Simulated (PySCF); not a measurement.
## Geometry relaxation, with input and output: AlHF (part 1 of 3)

The run: geometry relaxation of AlHF, multiplicity 2, SMILES [F][AlH]. Method and program: CAM-B3LYP/6-31G*, UKS (PySCF 2.14.0).

The geometry comes from this level: PBE0-D4/def2-TZVP. Figures and captions count atoms from 1; the log counts them from 0 in places.

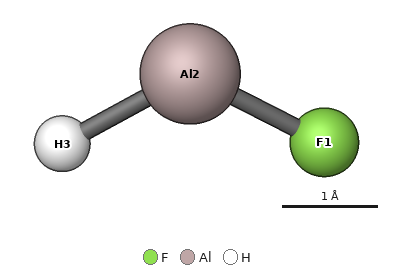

*The starting structure (ball-and-stick view, seen at a tilt; atoms are numbered from 1 in the order of the input). Sticks mark near contacts.*

Bond lengths as drawn: Al–F 1.66 Å and Al–H 1.61 Å.

## Input file (run.py)
```python
from pyscf import gto, dft
from pyscf.geomopt.geometric_solver import kernel as optimise

mol = gto.M(
    atom='''
F        0.907100       0.893200       0.585600
Al      -0.432500       0.318000      -0.199500
H       -0.485400      -1.276100      -0.399300
''',
    basis='6-31g*',
    verbose=3,
    max_memory=1860,
    spin=1,
)

myscf = dft.UKS(mol, xc='cam-b3lyp')
myscf = myscf.density_fit(auxbasis='cc-pvtz-jkfit')
myscf.conv_tol = 1e-10
myscf.grids.level = 4
converged, mol_eq = optimise(myscf, maxsteps=60, convergence_set='GAU_TIGHT')
print('converged:', converged)
print(mol_eq.tostring())

myscf.reset(mol_eq)
mol = mol_eq
myscf.kernel()
if not myscf.converged:
    myscf = myscf.newton().run(myscf.mo_coeff, myscf.mo_occ)
e_tot = myscf.e_tot
print('E(%s) = %.9f' % ('CAM-B3LYP', e_tot))
```

Machine: 1 thread of Arm Neoverse V2, 24 GiB of memory available, shared host.

Command:
```bash
OMP_NUM_THREADS=1 python run.py
```

## Output
```
#|     Arguments passed to driver run_optimizer():      |#
convergence_set           GAU_TIGHT
customengine              <pyscf.geomopt.geometric_solver.PySCFEngine object>
maxiter                   60
----------------------------------------------------------
Custom engine selected.
Bonds will be generated from interatomic distances less than 1.20 times sum of covalent radii
9 internal coordinates being used (instead of 9 Cartesians)
Internal coordinate system (atoms numbered from 1):
Distance 1-2
Distance 2-3
Angle 1-2-3
Translation-X 1-3
Translation-Y 1-3
Translation-Z 1-3
Rotation-A 1-3
Rotation-B 1-3
Rotation-C 1-3
<class 'geometric.internal.Distance'> : 2
<class 'geometric.internal.Angle'> : 1
<class 'geometric.internal.TranslationX'> : 1
<class 'geometric.internal.TranslationY'> : 1
<class 'geometric.internal.TranslationZ'> : 1
<class 'geometric.internal.RotationA'> : 1
<class 'geometric.internal.RotationB'> : 1
<class 'geometric.internal.RotationC'> : 1
> ===== Optimization Info: ====
> Job type: Energy minimization
> Maximum number of optimization cycles: 60
> Initial / maximum trust radius (Angstrom): 0.100 / 0.300
> Convergence Criteria:
> Will converge when all 5 criteria are reached:
>  |Delta-E| < 1.00e-06
>  RMS-Grad  < 1.00e-05
>  Max-Grad  < 1.50e-05
>  RMS-Disp  < 4.00e-05
>  Max-Disp  < 6.00e-05
> === End Optimization Info ===

Geometry optimization cycle 1
Cartesian coordinates (Angstrom)
 Atom        New coordinates             dX        dY        dZ
   F   0.907100   0.893200   0.585600    0.000000  0.000000  0.000000
  Al  -0.432500   0.318000  -0.199500    0.000000  0.000000  0.000000
   H  -0.485400  -1.276100  -0.399300    0.000000  0.000000  0.000000

WARN: Mole.unit (angstrom) is changed to Bohr

WARN: HOMO -0.153993733786471 >= LUMO -0.153993733786471

converged SCF energy = -342.845353226621  <S^2> = 0.75385717  2S+1 = 2.0038535
--------------- DFUKS_Scanner gradients ---------------
         x                y                z
0 F    -0.0002969913    -0.0002450369    -0.0001934382
1 Al     0.0001111532    -0.0009523472    -0.0000421720
2 H     0.0001451285     0.0011881025     0.0002058886
----------------------------------------------
cycle 1: E = -342.845353227  dE = -342.845  norm(grad) = 0.0016068
Step    0 : Gradient = 9.277e-04/1.215e-03 (rms/max) Energy = -342.8453532266
Hessian Eigenvalues: 5.00000e-02 5.00000e-02 5.00000e-02 ... 1.29008e-01 1.60000e-01 4.17784e-01

Geometry optimization cycle 2
Cartesian coordinates (Angstrom)
 Atom        New coordinates             dX        dY        dZ
   F   0.908612   0.895356   0.586818    0.001512  0.002156  0.001218
  Al  -0.431128   0.319400  -0.198547    0.001372  0.001400  0.000953
   H  -0.486991  -1.279361  -0.400527   -0.001591 -0.003261 -0.001227
converged SCF energy = -342.845359865998  <S^2> = 0.75392568  2S+1 = 2.0039218
--------------- DFUKS_Scanner gradients ---------------
         x                y                z
0 F    -0.0000590624    -0.0000413795    -0.0000429459
1 Al    -0.0000033857    -0.0000212999    -0.0000040026
2 H     0.0000217756     0.0000528408     0.0000173412
----------------------------------------------
cycle 2: E = -342.845359866  dE = -6.63938e-06  norm(grad) = 0.000105324
Step    1 : Displace = 2.981e-03/4.160e-03 (rms/max) Trust = 1.000e-01 (=) Grad = 6.081e-05/8.393e-05 (rms/max) E (change) = -342.8453598660 (-6.639e-06) Quality = 1.034
Hessian Eigenvalues: 4.92442e-02 5.00000e-02 5.00000e-02 ... 1.23928e-01 1.57749e-01 4.15095e-01

Geometry optimization cycle 3
Cartesian coordinates (Angstrom)
 Atom        New coordinates             dX        dY        dZ
   F   0.909382   0.895545   0.587436    0.000770  0.000189  0.000618
  Al  -0.430389   0.319588  -0.198063    0.000739  0.000188  0.000485
   H  -0.487097  -1.279399  -0.400608   -0.000106 -0.000038 -0.000080
converged SCF energy = -342.845359896231  <S^2> = 0.75392923  2S+1 = 2.0039254
--------------- DFUKS_Scanner gradients ---------------
         x                y                z
0 F    -0.0000206101    -0.0000005793    -0.0000178776
1 Al    -0.0000189089     0.0000106508    -0.0000089345
2 H    -0.0000011387    -0.0000198517    -0.0000028499
----------------------------------------------
cycle 3: E = -342.845359896  dE = -3.0233e-08  norm(grad) = 4.12194e-05
Step    2 : Displace = 3.881e-04/4.839e-04 (rms/max) Trust = 1.414e-01 (+) Grad = 2.380e-05/2.729e-05 (rms/max) E (change) = -342.8453598962 (-3.023e-08) Quality = 0.340
Hessian Eigenvalues: 1.87255e-02 5.00000e-02 5.00000e-02 ... 1.46655e-01 1.86554e-01 4.29691e-01

Geometry optimization cycle 4
Cartesian coordinates (Angstrom)
 Atom        New coordinates             dX        dY        dZ
   F   0.911040   0.895445   0.588754    0.001658 -0.000101  0.001318
  Al  -0.428892   0.320056  -0.197049    0.001496  0.000468  0.001014
   H  -0.486927  -1.278966  -0.400516    0.000170  0.000434  0.000092
converged SCF energy = -342.845359848996  <S^2> = 0.75393104  2S+1 = 2.0039272
--------------- DFUKS_Scanner gradients ---------------
         x                y                z
0 F     0.0000119053     0.0000388331     0.0000035793
1 Al    -0.0000290862     0.0000155137    -0.0000139148
2 H    -0.0000234749    -0.0000634662    -0.0000196139
----------------------------------------------
cycle 4: E = -342.845359849  dE = 4.72351e-08  norm(grad) = 8.89191e-05
Step    3 : Displace = 3.571e-04/4.208e-04 (rms/max) Trust = 1.414e-01 (=) Grad = 5.134e-05/7.045e-05 (rms/max) E (change) = -342.8453598490 (+4.724e-08) Quality = -0.505
Hessian Eigenvalues: 4.24976e-03 5.00000e-02 5.00000e-02 ... 1.45387e-01 2.59709e-01 4.96889e-01

Geometry optimization cycle 5
Cartesian coordinates (Angstrom)
 Atom        New coordinates             dX        dY        dZ
   F   0.913212   0.894978   0.590476    0.002172 -0.000467  0.001722
  Al  -0.427015   0.320750  -0.195745    0.001877  0.000694  0.001304
   H  -0.486463  -1.278132  -0.400240    0.000464  0.000833  0.000276
converged SCF energy = -342.845359806183  <S^2> = 0.75393101  2S+1 = 2.0039272
--------------- DFUKS_Scanner gradients ---------------
         x                y                z
0 F     0.0000257658     0.0000594069     0.0000126829
1 Al    -0.0000312889     0.0000055778    -0.0000161736
2 H    -0.0000351231    -0.0000728242    -0.0000269349
----------------------------------------------
cycle 5: E = -342.845359806  dE = 4.28126e-08  norm(grad) = 0.000113526
Step    4 : Displace = 1.778e-04/1.956e-04 (rms/max) Trust = 1.786e-04 (-) Grad = 6.554e-05/8.522e-05 (rms/max) E (change) = -342.8453598062 (+4.281e-08) Quality = -0.250
Poor-quality step dominated by net translation/rotation detected; will project out net forces and torques past this point.
Hessian Eigenvalues: 4.47158e-04 5.00000e-02 5.00000e-02 ... 1.43598e-01 2.88090e-01 5.49122e-01

Geometry optimization cycle 6
Cartesian coordinates (Angstrom)
 Atom        New coordinates             dX        dY        dZ
   F   0.917179   0.893825   0.593624    0.003967 -0.001154  0.003148
  Al  -0.423660   0.322086  -0.193383    0.003356  0.001336  0.002362
   H  -0.485413  -1.276392  -0.399606    0.001050  0.001740  0.000633
converged SCF energy = -342.845359790653  <S^2> = 0.75392914  2S+1 = 2.0039253
--------------- DFUKS_Scanner gradients ---------------
         x                y                z
0 F     0.0000272482     0.0000705996     0.0000135375
1 Al    -0.0000266720    -0.0000243114    -0.0000168976
2 H    -0.0000411314    -0.0000514010    -0.0000279116
----------------------------------------------
cycle 6: E = -342.845359791  dE = 1.55296e-08  norm(grad) = 0.000112298
Step    5 : Displace = 9.367e-05/1.164e-04 (rms/max) Trust = 8.891e-05 (-) Grad = 6.011e-05/8.217e-05 (rms/max) E (change) = -342.8453597907 (+1.553e-08) Quality = -0.037
Hessian Eigenvalues: 6.28661e-03 5.00000e-02 5.00000e-02 ... 9.82932e-02 2.04266e-01 4.20860e-01

Geometry optimization cycle 7
Cartesian coordinates (Angstrom)
 Atom        New coordinates             dX        dY        dZ
   F   0.917169   0.893770   0.593614   -0.000010 -0.000055 -0.000010
  Al  -0.423677   0.322106  -0.193390   -0.000017  0.000020 -0.000007
   H  -0.485385  -1.276357  -0.399589    0.000028  0.000035  0.000017
converged SCF energy = -342.84535980648  <S^2> = 0.75392909  2S+1 = 2.0039252
--------------- DFUKS_Scanner gradients ---------------
         x                y                z
0 F     0.0000172976     0.0000633706     0.0000073658
1 Al    -0.0000194017    -0.0000213304    -0.0000126647
2 H    -0.0000384503    -0.0000470825    -0.0000259850
----------------------------------------------
cycle 7: E = -342.845359806  dE = -1.58271e-08  norm(grad) = 9.86484e-05
Step    6 : Displace = 4.462e-05/5.143e-05 (rms/max) Trust = 4.445e-05 (-) Grad = 5.164e-05/6.945e-05 (rms/max) E (change) = -342.8453598065 (-1.583e-08) Quality = 1.270
Hessian Eigenvalues: 6.26783e-03 4.99988e-02 5.00000e-02 ... 1.19196e-01 1.37728e-01 3.89762e-01

Geometry optimization cycle 8
Cartesian coordinates (Angstrom)
 Atom        New coordinates             dX        dY        dZ
   F   0.917157   0.893691   0.593602   -0.000012 -0.000079 -0.000012
  Al  -0.423703   0.322136  -0.193400   -0.000026  0.000030 -0.000010
   H  -0.485347  -1.276308  -0.399567    0.000038  0.000049  0.000023
converged SCF energy = -342.845359826176  <S^2> = 0.75392893  2S+1 = 2.0039251
--------------- DFUKS_Scanner gradients ---------------
         x                y                z
0 F     0.0000051872     0.0000539104    -0.0000002392
1 Al    -0.0000111851    -0.0000173351    -0.0000077906
2 H    -0.0000345519    -0.0000415168    -0.0000232759
----------------------------------------------
cycle 8: E = -342.845359826  dE = -1.96953e-08  norm(grad) = 8.29389e-05
Step    7 : Displace = 6.315e-05/7.186e-05 (rms/max) Trust = 6.287e-05 (+) Grad = 4.165e-05/5.399e-05 (rms/max) E (change) = -342.8453598262 (-1.970e-08) Quality = 1.267
Hessian Eigenvalues: 6.26536e-03 4.98032e-02 5.00000e-02 ... 1.19868e-01 1.34392e-01 3.97936e-01

Geometry optimization cycle 9
Cartesian coordinates (Angstrom)
 Atom        New coordinates             dX        dY        dZ
   F   0.917147   0.893570   0.593589   -0.000010 -0.000121 -0.000013
  Al  -0.423744   0.322183  -0.193417   -0.000041  0.000046 -0.000016
   H  -0.485296  -1.276234  -0.399537    0.000051  0.000074  0.000030
converged SCF energy = -342.845359850042  <S^2> = 0.75392868  2S+1 = 2.0039248
--------------- DFUKS_Scanner gradients ---------------
         x                y                z
0 F    -0.0000081866     0.0000418195    -0.0000088316
1 Al    -0.0000036351    -0.0000133414    -0.0000032715
2 H    -0.0000287283    -0.0000332498    -0.0000192354
----------------------------------------------
cycle 9: E = -342.84535985  dE = -2.38662e-08  norm(grad) = 6.63073e-05
Step    8 : Displace = 9.274e-05/1.058e-04 (rms/max) Trust = 8.891e-05 (+) Grad = 3.059e-05/3.695e-05 (rms/max) E (change) = -342.8453598500 (-2.387e-08) Quality = 1.288
Hessian Eigenvalues: 6.25920e-03 4.90671e-02 5.00000e-02 ... 1.20489e-01 1.29950e-01 4.11252e-01

Geometry optimization cycle 10
Cartesian coordinates (Angstrom)
 Atom        New coordinates             dX        dY        dZ
   F   0.917155   0.893388   0.593584    0.000008 -0.000182 -0.000004
  Al  -0.423800   0.322254  -0.193438   -0.000057  0.000071 -0.000021
   H  -0.485242  -1.276122  -0.399508    0.000054  0.000112  0.000029
converged SCF energy = -342.845359874293  <S^2> = 0.75392837  2S+1 = 2.0039245
--------------- DFUKS_Scanner gradients ---------------
         x                y                z
0 F    -0.0000191616     0.0000281505    -0.0000163340
1 Al    -0.0000007731    -0.0000107058    -0.0000014152
2 H    -0.0000206044    -0.0000219627    -0.0000136368
----------------------------------------------
cycle 10: E = -342.845359874  dE = -2.42514e-08  norm(grad) = 5.13468e-05
Step    9 : Displace = 1.267e-04/1.446e-04 (rms/max) Trust = 1.257e-04 (+) Grad = 1.980e-05/2.265e-05 (rms/max) E (change) = -342.8453598743 (-2.425e-08) Quality = 1.299
Hessian Eigenvalues: 6.23638e-03 4.64476e-02 5.00000e-02 ... 1.22349e-01 1.28551e-01 4.24079e-01

Geometry optimization cycle 11
Cartesian coordinates (Angstrom)
 Atom        New coordinates             dX        dY        dZ
   F   0.917379   0.892960   0.593734    0.000224 -0.000429  0.000150
  Al  -0.423766   0.322454  -0.193379    0.000034  0.000200  0.000059
   H  -0.485254  -1.275834  -0.399537   -0.000013  0.000288 -0.000029
converged SCF energy = -342.845359894397  <S^2> = 0.75392791  2S+1 = 2.0039241
--------------- DFUKS_Scanner gradients ---------------
         x                y                z
0 F    -0.0000262210     0.0000123732    -0.0000220951
1 Al    -0.0000056414    -0.0000103936    -0.0000039948
2 H    -0.0000086501    -0.0000058304    -0.0000054354
----------------------------------------------
cycle 11: E = -342.845359894  dE = -2.01037e-08  norm(grad) = 4.02865e-05
Step   10 : Displace = 1.841e-04/2.096e-04 (rms/max) Trust = 1.778e-04 (+) Grad = 1.067e-05/1.478e-05 (rms/max) E (change) = -342.8453598944 (-2.010e-08) Quality = 0.995
Hessian Eigenvalues: 5.40879e-03 3.21730e-02 5.00000e-02 ... 1.23446e-01 1.67002e-01 4.35882e-01

Geometry optimization cycle 12
Cartesian coordinates (Angstrom)
 Atom        New coordinates             dX        dY        dZ
   F   0.918739   0.891956   0.594757    0.001359 -0.001004  0.001023
  Al  -0.422886   0.323111  -0.192711    0.000881  0.000657  0.000668
   H  -0.485326  -1.274974  -0.399643   -0.000071  0.000860 -0.000106
converged SCF energy = -342.845359897382  <S^2> = 0.75392754  2S+1 = 2.0039237
--------------- DFUKS_Scanner gradients ---------------
         x                y                z
0 F    -0.0000311038     0.0000001731    -0.0000266771
1 Al    -0.0000111969    -0.0000106285    -0.0000070266
2 H     0.0000019186     0.0000084190     0.0000018263
----------------------------------------------
cycle 12: E = -342.845359897  dE = -2.98439e-09  norm(grad) = 4.52189e-05
Step   11 : Displace = 1.613e-04/1.835e-04 (rms/max) Trust = 2.515e-04 (+) Grad = 1.745e-05/2.137e-05 (rms/max) E (change) = -342.8453598974 (-2.984e-09) Quality = 0.122
Hessian Eigenvalues: 7.98105e-04 3.14651e-02 5.00000e-02 ... 1.23474e-01 2.65836e-01 4.57245e-01

Geometry optimization cycle 13
Cartesian coordinates (Angstrom)
 Atom        New coordinates             dX        dY        dZ
   F   0.920652   0.890666   0.596206    0.001913 -0.001290  0.001449
  Al  -0.421596   0.323978  -0.191753    0.001289  0.000867  0.000958
   H  -0.485594  -1.273859  -0.399904   -0.000268  0.001115 -0.000261
converged SCF energy = -342.845359891963  <S^2> = 0.75392744  2S+1 = 2.0039236
```

Cost: the PySCF run behind this (3 atoms in its input) needed 71 s (wall time) on one thread of Arm Neoverse V2. The machine was shared with other jobs, which can slow a run.
